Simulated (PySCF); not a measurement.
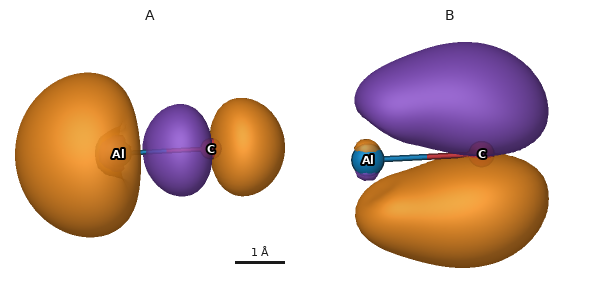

*AlC (quartet). Two frontier α-spin orbitals, each drawn at the value that holds 80 % of its norm (orange and purple are the two phases), in no order; of a degenerate pair one member is drawn.*

Theory: PBE0/aug-pcseg-1, non-relativistic, at a bond length of 1.981 Å (PySCF 2.14.0).

Label each orbital by symmetry, say whether it is occupied, and order them by energy.

Answer. Orbital B: π, occupied in this spin, −7.23 eV; mainly on C (90 %).
Orbital A: σ, occupied in this spin, −6.48 eV; shared between the atoms (Al 65 %, C 35 %).
